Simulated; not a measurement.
ZnO₃: single-point calculation

ZnO₃ (8 atoms in the cell), computed with DFT PBE, scalar-relativistic, plane waves, PAW, spin-polarised.

The structure was made by swapping elements on the sites of another compound; it need not be a known phase. It belongs to a series of runs on one base structure; here: AlF3 type (R-3c, No. 167). Figures and captions count atoms from 1; the log counts them from 0 in places.

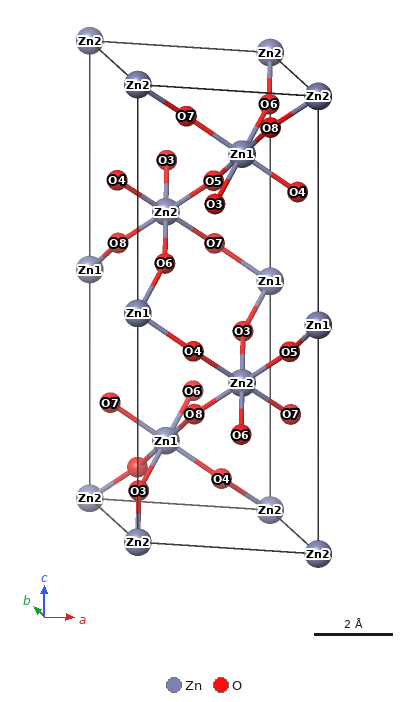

Fig. 1: The input geometry (ball-and-stick view of the cell 3 times as large as that of the calculation, set on its symmetry axes, seen slightly off an axis; atoms are numbered from 1 in the order of the input). Near neighbours in the crystal (not all of them lie inside the picture): Zn has 6 O at 1.75 Å; O has 2 Zn at 1.75 Å.

### The input
```yaml
crystal:
  lattice:
    - [2.3968508598, 1.383822489, 4.0336215564]
    - [-2.3968508598, 1.383822489, 4.0336215564]
    - [0.0, -2.7676449781, 4.0336215564]
  atoms:
    - { symbol: Zn, position: [0.5, 0.5, 0.5] }
    - { symbol: Zn, position: [0.0, 0.0, 0.0] }
    - { symbol: O, position: [0.1775, 0.3225, 0.75], spin: 1.0 }
    - { symbol: O, position: [0.75, 0.1775, 0.3225], spin: 1.0 }
    - { symbol: O, position: [0.3225, 0.75, 0.1775], spin: 1.0 }
    - { symbol: O, position: [0.8225, 0.6775, 0.25], spin: 1.0 }
    - { symbol: O, position: [0.25, 0.8225, 0.6775], spin: 1.0 }
    - { symbol: O, position: [0.6775, 0.25, 0.8225], spin: 1.0 }
basis:
  ecutwfc: 420
kpoints:
  mp_grid: { grid: [6, 6, 6] }
hamiltonian:
  xc: pbe
scf:
  occupations: { method: gaussian, width: 0.1 }
  lower_state_search: "off"
output:
  forces: true
  stress: true
  eigenvalues: true
  populations: true
magnetization:
  spin_polarized: true
```

Run on 1 thread of Arm Neoverse V2, 128 GiB of memory available, shared host.

Launched with:
```bash
dft run input.yaml --threads 1 --pin off --max-ram 2560MiB --backend cpu --events-out ev --progress --plain --runs-dir out
```

### Log
```
Engine: dft, aarch64-unknown-linux-gnu
Pseudopotentials: kind: paw
Pseudopotential: Zn, paw, valence charge 12, recommended cutoff 420 eV (normal), Zn.paw
Pseudopotential: O, paw, valence charge 6, recommended cutoff 420 eV (normal), O.paw
Functional definition: PBE
  parameter kappa = 0.804
  parameter beta = 0.06672455060314922
  exchange = pbe_x(kappa = kappa, mu = beta*pi^2/3)
  correlation = pbe_c(beta = beta)
Crystal: 8 atoms, lattice volume = 80.273 Å³
Basis set: ecut = 420 eV, 1549 PW (Γ), exchange–correlation on 72×72×72 points (8 copies of the dense FFT grid, shifted against one another)
Bands: 41, of which v1, the nominal top of the filled ones, is band 30 counted from 1 (29 counted from 0)
Symmetry: 12 space group operations
Space group: R-3c (ITA 167), of the structure as read, at distance tolerance 4.3e-5 Å
Magnetic group: BNS 167.103 (UNI 1333), of the structure as read, at distance tolerance 4.3e-5 Å
k-points: 32 of 216
Non-local potential: Zn, projectors of the file, l = 0: 2, l = 1: 2, l = 2: 3, l = 3: 1
Non-local potential: O, projectors of the file, l = 0: 2, l = 1: 2, l = 2: 1
PAW form: soft (Blöchl's): semilocal exchange-correlation on the pseudo side does not see the compensation charge
PAW one-centre angular grid: Zn, 590 points (default); XC on 64 Gauss nodes
PAW one-centre angular grid: O, 110 points (default); XC on 64 Gauss nodes
Initial density: superposition of atomic densities (chi_scale 0.1, normalization cell, long waves kept (reshape's long-wave potential 0.01 eV rms))
Starting moments: Σ|m| = 6 μB on 6 of 8 sites
Initial wavefunctions: pseudopotential atomic-orbital guess
Functional: x = pbe(κ = 0.804, μ = 0.2195149727645171), c = pbe(β = 0.06672455060314922)
SCF iter   1: F=—  HF=-10019.717898 eV  |F-HF|=—  |Δ(HF+E_count)|=         —  Δρ=5.61e-2 (↑5.61e-2 ↓3.50e-2)  dr2=3.09e0  dr2_m=5.48e-1  M=6.416 μB ∫|m|=6.430 μB  β_m=1.00  ethr=3.10e-3  ⟨swp⟩=6.0  Hψ=10636  notcnv=0  defer=41
preconditioner: auto → Kerker (q_TF=auto, 2.599 Å⁻¹)  [metal: Δε(μ)=0.010 eV  Ē_g=17.161 eV  σ=0.100 eV  W_gap=0.06  n_scr=20 (ndim 8)  ℏωp=32.1 eV  f_vac=0.074  D(μ)=6.78/eV (n_scr^D=64)]
spin=Collinear: Kerker preconditioning applied to the charge; magnetization (m = ρ↑ − ρ↓) channel mixes plain (no charge-response kernel on spin).
SCF iter   2: F=—  HF=-10019.124954 eV  |F-HF|=—  |Δ(HF+E_count)|=   5.93e-1  Δρ=1.92e-2 (↑1.42e-2 ↓1.92e-2)  dr2=4.66e-1  dr2_m=5.61e-2  M=5.677 μB ∫|m|=5.750 μB  β_m=0.30  ethr=3.10e-3  ⟨swp⟩=2.0  Hψ=4987  notcnv=0  defer=309
SCF iter   3: F=—  HF=-10019.220424 eV  |F-HF|=—  |Δ(HF+E_count)|=   9.55e-2  Δρ=1.46e-2 (↑1.05e-2 ↓1.46e-2)  dr2=1.89e-1  dr2_m=5.36e-2  M=5.516 μB ∫|m|=5.595 μB  β_m=0.30  ethr=7.76e-4  ⟨swp⟩=2.8  Hψ=3833  notcnv=0  defer=309
SCF iter   4: F=—  HF=-10019.370316 eV  |F-HF|=—  |Δ(HF+E_count)|=   1.50e-1  Δρ=1.00e-2 (↑1.00e-2 ↓9.65e-3)  dr2=4.38e-2  dr2_m=4.95e-2  M=5.396 μB ∫|m|=5.476 μB  β_m=0.30  ethr=3.14e-4  ⟨swp⟩=2.0  Hψ=4798  notcnv=0  defer=302
SCF iter   5: F=—  HF=-10019.413763 eV  |F-HF|=—  |Δ(HF+E_count)|=   4.34e-2  Δρ=7.88e-3 (↑6.02e-3 ↓7.88e-3)  dr2=1.68e-2  dr2_m=3.09e-2  M=5.358 μB ∫|m|=5.435 μB  β_m=0.30  ethr=7.30e-5  ⟨swp⟩=2.0  Hψ=3699  notcnv=0  defer=309
SCF iter   6: F=—  HF=-10019.425972 eV  |F-HF|=—  |Δ(HF+E_count)|=   1.22e-2  Δρ=4.88e-3 (↑4.54e-3 ↓4.88e-3)  dr2=1.85e-3  dr2_m=1.55e-2  M=5.359 μB ∫|m|=5.433 μB  β_m=0.30  ethr=2.81e-5  ⟨swp⟩=1.7  Hψ=3072  notcnv=0  defer=309
SCF iter   7: F=—  HF=-10019.440832 eV  |F-HF|=—  |Δ(HF+E_count)|=   1.49e-2  Δρ=3.65e-3 (↑3.65e-3 ↓3.31e-3)  dr2=1.91e-3  dr2_m=8.11e-3  M=5.356 μB ∫|m|=5.428 μB  β_m=0.30  ethr=3.08e-6  ⟨swp⟩=2.0  Hψ=4495  notcnv=0  defer=309
SCF iter   8: F=—  HF=-10019.447119 eV  |F-HF|=—  |Δ(HF+E_count)|=   6.29e-3  Δρ=2.93e-3 (↑2.93e-3 ↓2.44e-3)  dr2=3.15e-3  dr2_m=4.35e-3  M=5.354 μB ∫|m|=5.424 μB  β_m=0.30  ethr=3.08e-6  ⟨swp⟩=2.1  Hψ=3619  notcnv=0  defer=309
Mixer restart at iter 8: flushing history
spin-set hold released at iteration 8 (site moments contracting): the magnetisation degrees of freedom join the quasi-Newton model from the next iteration; the mixer history was flushed
SCF iter   9: F=—  HF=-10019.448619 eV  |F-HF|=—  |Δ(HF+E_count)|=   1.50e-3  Δρ=2.13e-3 (↑2.13e-3 ↓1.96e-3)  dr2=1.05e-3  dr2_m=2.78e-3  M=5.344 μB ∫|m|=5.414 μB  β_m=0.65  ethr=3.08e-6  ⟨swp⟩=1.0  Hψ=2433  notcnv=0  defer=309
SCF iter  10: F=—  HF=-10019.451020 eV  |F-HF|=—  |Δ(HF+E_count)|=   2.40e-3  Δρ=6.20e-4 (↑5.75e-4 ↓6.20e-4)  dr2=3.87e-4  dr2_m=1.28e-4  M=5.323 μB ∫|m|=5.390 μB  β_m=0.61  ethr=1.75e-6  ⟨swp⟩=2.0  Hψ=4303  notcnv=0  defer=309
SCF iter  11: F=—  HF=-10019.451032 eV  |F-HF|=—  |Δ(HF+E_count)|=   1.14e-5  Δρ=8.26e-4 (↑4.80e-4 ↓8.26e-4)  dr2=5.44e-4  dr2_m=1.12e-4  M=5.309 μB ∫|m|=5.377 μB  β_m=0.70  ethr=6.45e-7  ⟨swp⟩=2.0  Hψ=3996  notcnv=0  defer=307
SCF iter  12: F=—  HF=-10019.451009 eV  |F-HF|=—  |Δ(HF+E_count)|=   2.25e-5  Δρ=2.41e-4 (↑9.62e-5 ↓2.41e-4)  dr2=3.75e-5  dr2_m=1.07e-5  M=5.309 μB ∫|m|=5.376 μB  β_m=0.75  ethr=6.45e-7  ⟨swp⟩=2.8  Hψ=4146  notcnv=0  defer=307
SCF iter  13: F=—  HF=-10019.451056 eV  |F-HF|=—  |Δ(HF+E_count)|=   4.64e-5  Δρ=6.60e-5 (↑2.64e-5 ↓6.60e-5)  dr2=2.31e-6  dr2_m=9.36e-7  M=5.309 μB ∫|m|=5.375 μB  β_m=0.87  ethr=6.26e-8  ⟨swp⟩=2.5  Hψ=4326  notcnv=0  defer=307
SCF iter  14: F=—  HF=-10019.451057 eV  |F-HF|=—  |Δ(HF+E_count)|=   1.72e-6  Δρ=2.63e-5 (↑1.10e-5 ↓2.63e-5)  dr2=5.95e-7  dr2_m=1.11e-7  M=5.309 μB ∫|m|=5.375 μB  β_m=0.88  ethr=3.84e-9  ⟨swp⟩=2.1  Hψ=4123  notcnv=0  defer=307
SCF iter  15: F=-10019.451058 eV  HF=-10019.451058 eV  |F-HF|=4.12e-8  |Δ(HF+E_count)|=   1.97e-7  Δρ=3.36e-6 (↑2.89e-6 ↓3.36e-6)  dr2=3.90e-8  dr2_m=7.74e-10  M=5.309 μB ∫|m|=5.375 μB  ethr=1.67e-10  ⟨swp⟩=9.6  Hψ=12730  notcnv=0
SCF 1 converged in 15 iterations: F = -10019.451058 eV  dr2 = 3.90e-8
  greatest PAW one-centre occupation: 0.994 electrons in one spin orbital (limit 2), on the Zn atom at site 1 (counted from 0), in its partial waves of l = 2
```

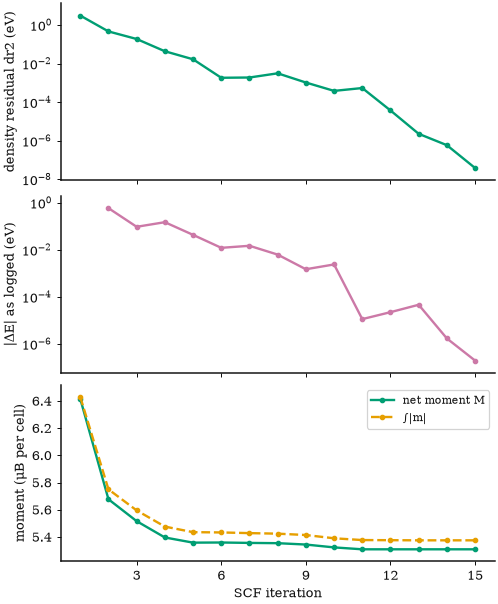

Fig. 2: Convergence of the self-consistent field: density residual dr2, size of the energy change and magnetic moment against the SCF iteration. The residual falls almost steadily, with no more than small rises. The net moment goes from 6.4 to 5.3 μB per cell.

```
SCF converged after 15 iterations
Magnetization: 5.3087 μB (32.6543 up, 27.3457 down)
Absolute magnetization: 5.3882 μB (∫|ρ↑−ρ↓|, with the PAW one-centre terms)
Spin contamination: 0.0239 ħ² per cell (⟨S²⟩ above its minimum at these occupations)
Per-site moments (μB) at R_I (Å): [(0.1134941710523685, 0.7207111072201351), (0.11349417105236832, 0.7207111072201354), (0.7200751286719598, 0.7207111072201351), (0.7200751286719604, 0.7207111072201353), (0.7200751286719607, 0.7207111072201352), (0.72007512867196, 0.7207111072201354), (0.7200751286719604, 0.7207111072201354), (0.7200751286719604, 0.7207111072201354)]
Free energy (F): -10019.451058 eV
Harris-Foulkes:  -10019.451058 eV  (|F-HF|=4.12e-8)
Internal energy: -10019.422430 eV  (E = F + TS)
E sigma→0 (E₀):  -10019.436744 eV
Entropy (-TS):   -0.028628 eV (-3.579 meV/atom)
Fermi energy:    5.445666 eV
--- Per-component energies (eV) ---
  E_band       = -112.703569
  E_kinetic    = 1311.822511
  E_local      = -6112.926715  (includes V_loc(G=0)·N_el)
  E_nonlocal   = 1506.445664
  E_hartree    = 2406.090751
  E_xc         = -718.365690
  E_vxc        = -670.716135  (∫ρ·V_xc dr)
  E_paw        = -4576.958429  (= ΣΔE_a)
  E_vpaw       = -959.515051  (= ΣTr[D̂ρ^β])
  E_aug_tail   = 0.013248  (compensation charges beyond the density's cutoff)
  E_ewald      = -3835.543769
  E_smearing   = -0.028628  (= −TS)
  E_closure    = -0.000000  (closes the sum)
  Σ components = -10019.451058   (vs F -10019.451058, Δ=0.00e0)
--- Forces (eV/Å), atoms counted from 1 ---
  atom   1  Zn    -0.00000000     0.00000000     0.00000000
  atom   2  Zn     0.00000000     0.00000000     0.00000000
  atom   3  O     -1.59698231    -0.00000000    -0.00000000
  atom   4  O      0.79849116    -1.38302725    -0.00000000
  atom   5  O      0.79849116     1.38302725     0.00000000
  atom   6  O      1.59698231     0.00000000    -0.00000000
  atom   7  O     -0.79849116     1.38302725     0.00000000
  atom   8  O     -0.79849116    -1.38302725    -0.00000000
  max |Σ_I F_I| component: 1.11e-16 eV/Å
--- Stress (GPa, compression-positive) ---
       54.179237       0.000000      -0.000000
        0.000000      54.179237      -0.000000
       -0.000000      -0.000000      55.015482
  P = ⅓ Tr σ = 54.4580 GPa (544.580 kbar)
--- Band table (eV; the first three rows and the last of 64) ---
  k-point 0 ↑: bands = ["-15.1581", "-12.7743", "-12.7355", "-12.7355", "-12.6405", "-12.6405", "-3.8969", "-3.8969", "-3.6268", "-2.7360", "-2.7108", "-2.7108", "-1.4651", "-1.4499", "-1.4499", "-0.6007", "-0.6007", "-0.4652", "-0.2095", "-0.2095", "2.3271", "2.6254", "2.6254", "3.3066", "3.6616", "3.6616", "4.1246", "4.1246", "4.1269", "4.3777", "4.7931", "4.7931", "6.7954", "6.7954", "14.4191", "16.4509", "17.4494", "20.2208", "20.4958", "20.4958", "22.5307"]
  k-point 1 ↑: bands = ["-15.0300", "-12.9571", "-12.7667", "-12.7424", "-12.6483", "-12.6463", "-3.7801", "-3.7800", "-3.3547", "-2.6407", "-2.6260", "-2.6226", "-1.5954", "-1.5689", "-1.5646", "-1.3422", "-1.2948", "-0.6457", "0.6766", "0.6858", "2.3643", "2.5890", "2.7229", "3.3001", "3.5345", "3.7150", "3.7832", "4.1823", "4.1983", "4.3725", "4.7070", "4.7544", "6.5080", "6.5430", "14.8229", "16.6816", "17.6540", "20.1442", "20.5512", "20.8444", "22.4448"]
  k-point 2 ↑: bands = ["-14.6627", "-13.4849", "-12.7616", "-12.7535", "-12.6694", "-12.6621", "-3.4468", "-3.4426", "-2.7849", "-2.4090", "-2.3924", "-2.3225", "-2.1970", "-2.1524", "-1.9314", "-1.7130", "-1.7028", "-0.9163", "1.5659", "1.6853", "2.4422", "2.7074", "2.9927", "3.1115", "3.1252", "3.2192", "3.8701", "4.1992", "4.2968", "4.3697", "4.6368", "4.7373", "5.8094", "5.9193", "15.8138", "17.1292", "18.2955", "19.5094", "21.1293", "21.4007", "21.8493"]
  k-point 31 ↓: bands = ["-12.9197", "-12.9197", "-11.3773", "-11.3773", "-11.3773", "-11.3773", "-2.5269", "-2.5269", "-2.5269", "-2.5269", "-1.9151", "-1.9151", "-1.7831", "-1.7831", "-1.7831", "-1.7831", "-0.8582", "-0.8582", "3.5101", "3.5101", "3.5101", "3.5101", "3.8469", "3.8469", "5.0994", "5.0994", "5.0994", "5.0994", "5.4332", "5.4332", "6.3373", "6.3373", "6.3373", "6.3373", "17.3969", "17.3969", "20.1999", "20.1999", "21.5912", "21.5912", "22.4992"]
--- Löwdin populations: 8 sites ---
  site symbol       q [e]    m [muB]
     0     Zn     10.0265     0.0705
     1     Zn     10.0265     0.0705
     2      O      6.6124     0.8664
     3      O      6.6124     0.8664
     4      O      6.6124     0.8664
     5      O      6.6124     0.8664
     6      O      6.6124     0.8664
     7      O      6.6124     0.8664
  spilling = 0.004542 (of n_electrons = 60.000000)
```

### File populations.tsv
```
# site	symbol	l	j	q_up	q_dn
# orbitals = lowdin
# n_electrons = 60.000000
# spilling = 0.004542
0	Zn	0_4S	-	0.236375	0.256682
0	Zn	2_3D	-	4.812163	4.721306
1	Zn	0_4S	-	0.236375	0.256682
1	Zn	2_3D	-	4.812163	4.721306
2	O	0_2S	-	0.953995	0.947438
2	O	1_2P	-	2.785406	1.925566
3	O	0_2S	-	0.953995	0.947438
3	O	1_2P	-	2.785406	1.925566
4	O	0_2S	-	0.953995	0.947438
4	O	1_2P	-	2.785406	1.925566
5	O	0_2S	-	0.953995	0.947438
5	O	1_2P	-	2.785406	1.925566
6	O	0_2S	-	0.953995	0.947438
6	O	1_2P	-	2.785406	1.925566
7	O	0_2S	-	0.953995	0.947438
7	O	1_2P	-	2.785406	1.925566
```

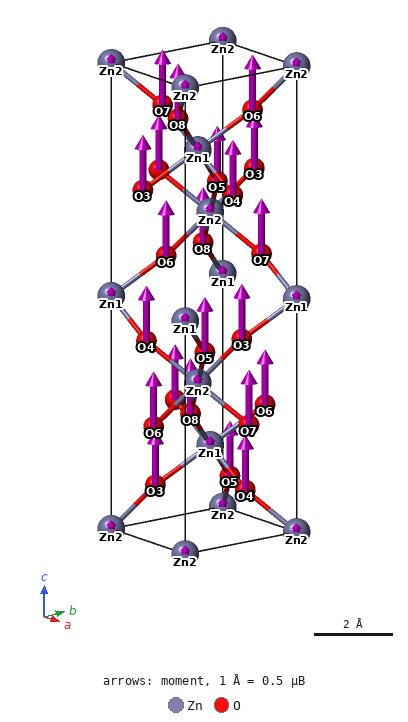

Fig. 3: Magnetic moments of the sites as pink arrows (ball-and-stick view of the cell 3 times as large as that of the calculation, set on its symmetry axes, seen slightly off an axis; atoms are numbered from 1 in the order of the input); small moments hardly show. The run is collinear, so the axis drawn is arbitrary. Site moments: all 6 O atoms (0.72 μB); Zn1, Zn2 (0.11 μB). They are counted near the atoms and needn't add up to the moment of the cell.

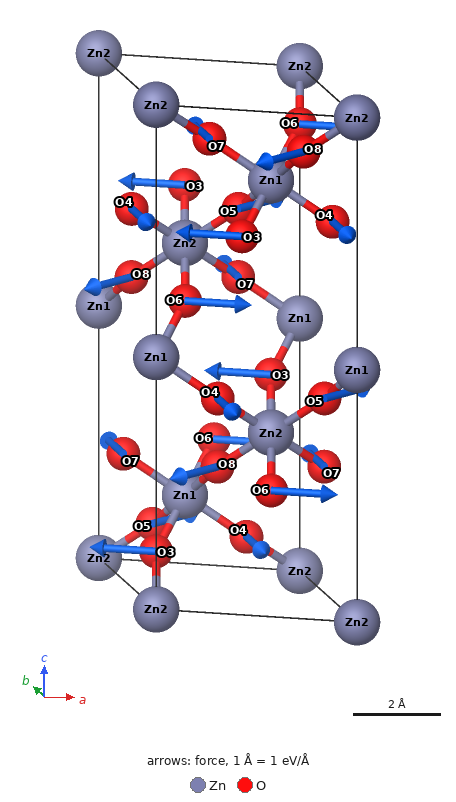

Fig. 4: Forces on the atoms as blue arrows (ball-and-stick view of the cell 3 times as large as that of the calculation, set on its symmetry axes, seen slightly off an axis; atoms are numbered from 1 in the order of the input). The largest act on all 6 O atoms (1.60 eV/Å). The geometry is not a stationary point of this energy.

### Key numbers

```csv
quantity,value
outcome,converged
space group (tolerance 0.01 Å),R-3c (167)
electrons treated,60
free energy,−10019.4511 eV
Fermi energy,5.446 eV
gap on the k-point mesh,none (metallic)
net moment of the cell,5.31 μB
integrated absolute moment,5.39 μB
pressure,54.46 GPa
largest force (length of the vector),1.597 eV/Å
wall time,23 s
peak memory,0.43 GiB
```

### Remarks

The cell is under a pressure of 54 GPa at this level, so it is not at its equilibrium volume.
